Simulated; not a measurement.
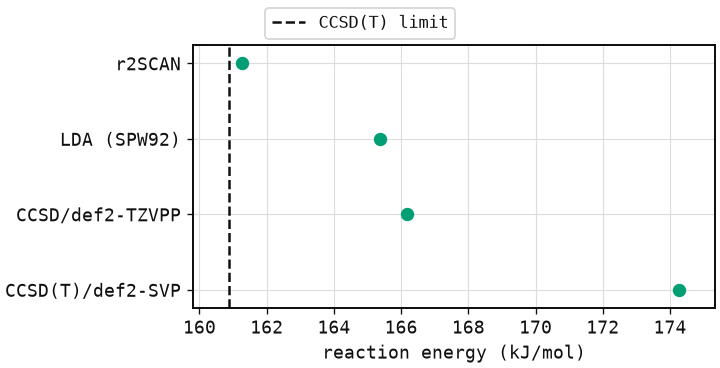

Electronic reaction energy of C₂H₁₀BNSi (CB(C)N[SiH3]) + ZnH₂ ([ZnH2]) → C₂H₇BZn (C[B](C)[ZnH]) + SiNH₅ (N[SiH3]) (SMILES in brackets) at several levels (functionals in def2-TZVPP unless a basis is named), isolated molecules at PBE0-D4 triple-zeta geometries, minima by their frequencies, no zero-point or thermal terms. The line is frozen-core CCSD(T) at the basis limit (MP2 extrapolated from triple and quadruple zeta, plus CCSD(T) less MP2 in a smaller set). Choice of cores on heavy atoms: Zn/Cu 3s3p. The distance of CCSD/def2-TZVPP and CCSD(T)/def2-SVP to the limit includes basis error. The limit lies 5.3 kJ/mol from CCSD(T)/def2-TZVPP, so the line itself is uncertain by a part of that.

Q: What do zero-point energy and temperature add?

A: Zero-point change 1.9 kJ/mol; at 298.15 K and 1 bar the CCSD(T) limit plus thermal terms gives an enthalpy of reaction of 163.9 and a free energy of 148.9 kJ/mol (harmonic PBE0-D4 modes, ideal gas).

Q: What range do the values span, the line included?

A: From 160.9 kJ/mol (CCSD(T) limit) to 174.3 kJ/mol (CCSD(T)/def2-SVP).

Note: no scalar relativity up to krypton; one conformer of each flexible molecule.
